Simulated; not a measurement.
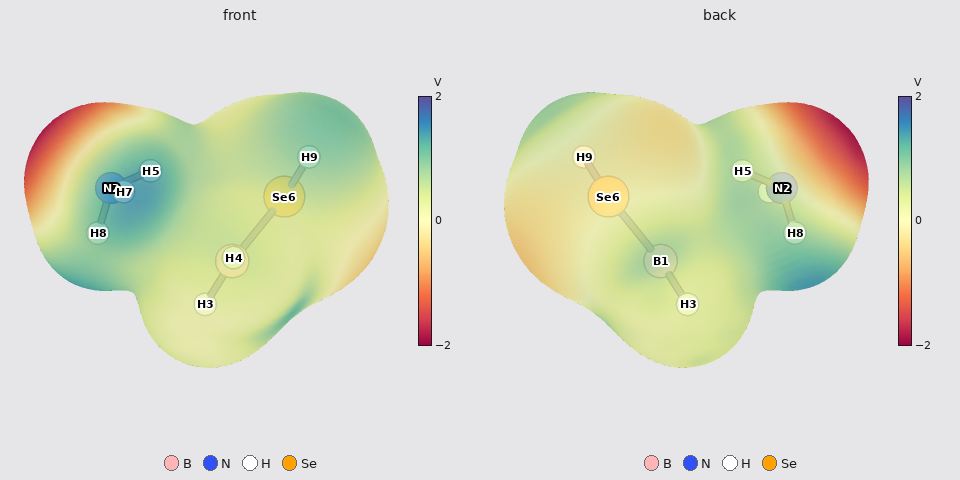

The picture shows: BH₃Se···NH₃. The electrostatic potential painted on the density surface at 0.002 e/bohr³, seen from the front and from behind; red is negative and blue positive.

Not at a stationary point (largest force 1.2 eV/Å).

Theory: RKS BHLYP/def2-SVP.

Input

```
crystal:
  periodic: [false, false, false]
  atoms:
    - { symbol: B, position_ang: [-0.7179, -0.6567, 0.1534] }
    - { symbol: "N", position_ang: [-0.0656, 0.9637, 0.5951] }
    - { symbol: H, position_ang: [-1.8172, -0.5739, -0.2149] }
    - { symbol: H, position_ang: [-0.3134, -1.4807, 0.8654] }
    - { symbol: H, position_ang: [0.6566, 0.9069, -0.5249] }
    - { symbol: Se, position_ang: [0.6803, -0.6453, -1.7751] }
    - { symbol: H, position_ang: [0.5053, 0.9819, 1.4255] }
    - { symbol: H, position_ang: [-0.7457, 1.7065, 0.5709] }
    - { symbol: H, position_ang: [1.8177, -1.2025, -1.0954] }
basis:
  gaussian: { orbitals: def2-SVP }
hamiltonian:
  xc: { name: BHLYP }
relax:
  f_tol: 0.15
  max_steps: 25
  restrain:
    - { distance: [0, 5], at: 2.04, k: 30.0 }
    - { distance: [4, 1], at: 1.02, k: 30.0 }
    - { distance: [0, 1], at: 2.85, k: 30.0 }
    - { distance: [4, 5], at: 2.81, k: 30.0 }
output:
  orbitals: {}
```

Launched as:

```sh
dft run input.yaml --threads 2 --pin off --max-ram 3072MiB --backend cpu --events-out ev --progress --plain --runs-dir out
```

The fields are those of the run's last geometry, not of the input's.

Question: Where is the surface potential most negative and most positive?

Answer: The most negative region (about −1.8 V) lies over N2, the most positive (about +1.4 V) over H7 and H8. N2 is a likely acceptor of a hydrogen bond.

Time and hardware: the BHLYP/def2-SVP relaxation behind this (9 atoms in its input) took 14 s of wall time on 2 threads of Arm Neoverse V2, with a peak memory of 0.18 GiB. The host was shared with other jobs. The program was a development build.
